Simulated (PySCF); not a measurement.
System: C6H5F3 (SMILES C=CC#CCC(F)(F)F).

```yaml
atoms:
  - { symbol: C, position_ang: [3.0498, 0.2389, 0.5172] }
  - { symbol: C, position_ang: [2.3388, -0.5805, -0.2479] }
  - { symbol: C, position_ang: [0.9333, -0.5249, -0.3478] }
  - { symbol: C, position_ang: [-0.2638, -0.5134, -0.4629] }
  - { symbol: C, position_ang: [-1.7082, -0.4623, -0.5704] }
  - { symbol: C, position_ang: [-2.2756, 0.6473, 0.3016] }
  - { symbol: F, position_ang: [-1.8215, 1.8594, -0.0425] }
  - { symbol: F, position_ang: [-3.6165, 0.7028, 0.2087] }
  - { symbol: F, position_ang: [-1.9923, 0.4816, 1.6000] }
  - { symbol: H, position_ang: [2.5812, 1.0036, 1.1135] }
  - { symbol: H, position_ang: [4.1224, 0.1664, 0.5694] }
  - { symbol: H, position_ang: [2.8118, -1.3491, -0.8465] }
  - { symbol: H, position_ang: [-2.1513, -1.4066, -0.2414] }
  - { symbol: H, position_ang: [-2.0088, -0.2637, -1.6031] }
```

Geometry: GFN2-xTB, NEB image 0 of 0 to 8.

Method: PBE0/pcSseg-1, SCF density, gas phase, non-relativistic in PySCF 2.14.0.

Question: Predict the electron density and electron localisation function between the atoms.

Answer: C–C (1.20 Å): the density is about 2.7 e/Å³ at the midpoint; the ELF peaks at about 0.85 between the atoms; a multiple bond.
C–F (1.35 Å): ρ at the midpoint is about 2.3 e/Å³, with its minimum of 1.9 e/Å³ about 0.5 Å from C; the ELF peaks at about 0.85 between the atoms, as expected for a polar covalent bond.
C–H (1.08 Å): ρ at the midpoint is about 2 e/Å³; the ELF climbs to about 1 towards the hydrogen, as it does in any bond to H; a covalent bond by its length.
C–C (1.33 Å): the density is about 2.3 e/Å³ at the midpoint; the ELF peaks at about 0.90 between the atoms (a short, multiple covalent bond).

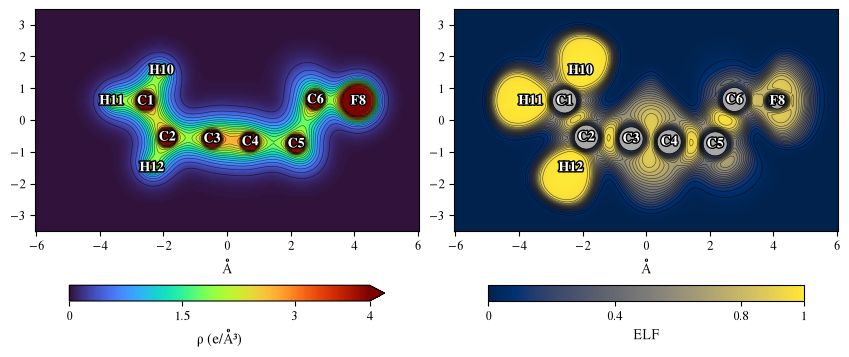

Computed electron density and electron localisation function on the plane of atoms C1, C2 and H12, in this order. Grey discs cover the atomic cores in the ELF map. 

Timing: the PBE0/pcSseg-1 NMR shielding run behind this (14 atoms in its input) took 66 s (wall time) on one thread of Intel Xeon at 2.5 GHz, with a peak memory of 0.8 GiB. The host was shared with other jobs.
